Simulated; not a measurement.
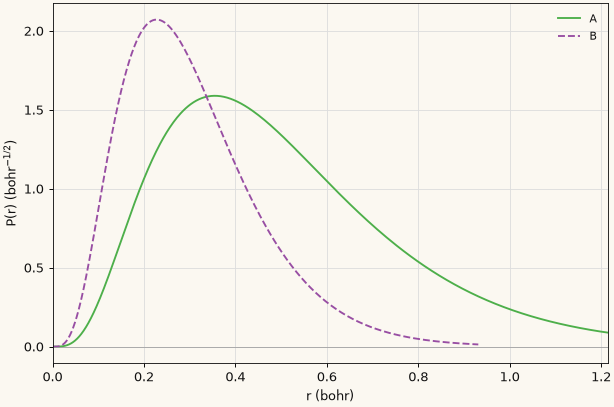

Two nuclei with the same 55 electrons, [Kr] 4d10 4f9 (4f5/2: 6, 4f7/2: 3), were computed: Au²⁴⁺; Lr⁴⁸⁺. The calculation used the in-house radial solver at this level: Dirac Kohn-Sham, BLYP, spin-unpolarised, spherical densities, point nucleus.

The plot shows P(r) = r R(r) of the 4f7/2 orbital in both runs (large components where relativistic).

Which curve belongs to which run?

Answer. A is Au²⁴⁺ (⟨r⟩ = 0.434 bohr, eigenvalue −731.5 eV); B is Lr⁴⁸⁺ (⟨r⟩ = 0.267 bohr, eigenvalue −2532 eV). The larger nuclear charge pulls the orbital in.

Run times: of two timed runs behind this, the shorter needed 0.12 s of wall time and the longer 0.13 s, on one thread (processor not recorded).
